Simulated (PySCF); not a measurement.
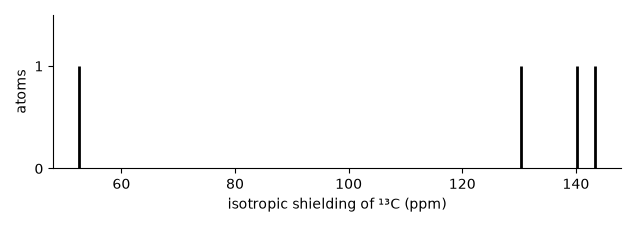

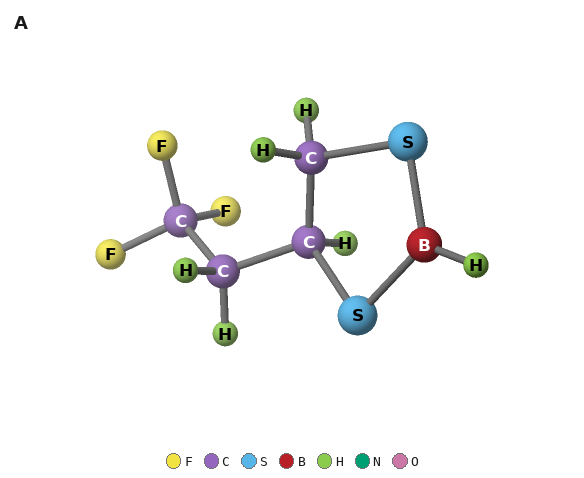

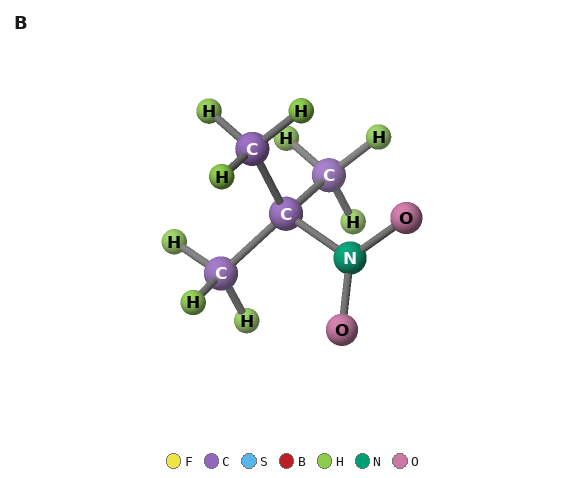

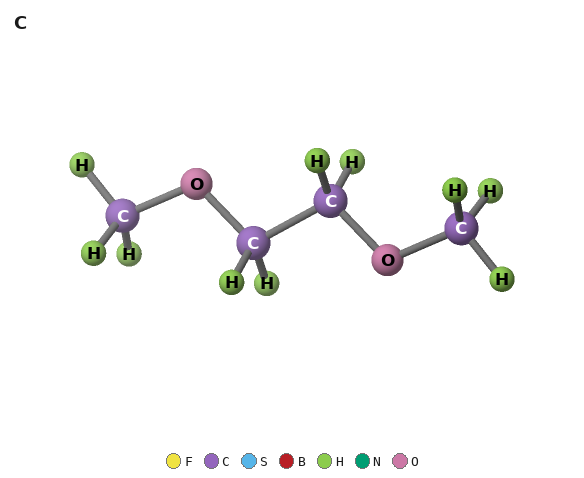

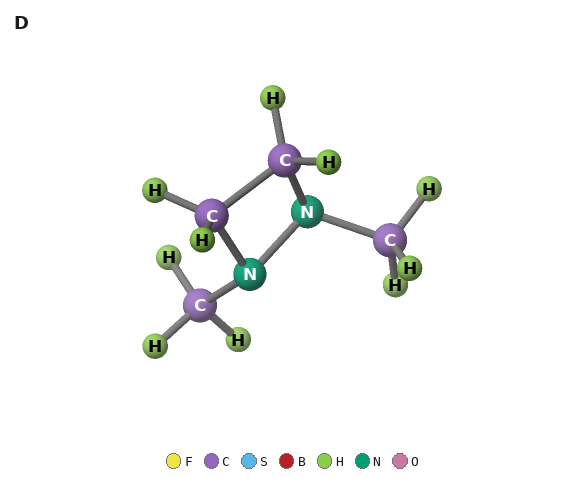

The sticks are computed shieldings of one of the molecules, for one fixed geometry (GFN2-xTB) without averaging over rotations. Low shielding means a high chemical shift. Method: GIAO PBE0/pcSseg-1 NMR shielding, non-relativistic, gas phase (PySCF 2.14.0).

### Match the spectrum to a structure.

A, `FC(F)(F)C[C@H]1CSBS1`. Its 4 C atoms give lines at 52.5, 130.4, 140.2, 143.4 ppm.

The geometry is semi-empirical. Around B such bond lengths and angles can be off by a tenth of an ångström or more and by several degrees, and values that hang on the shape move with them.

Timing: 4 timed runs behind this (PBE0/pcSseg-1 NMR shielding; inputs of 16 atoms) took 20 to 29 s of wall time each, on one thread (processor not recorded).
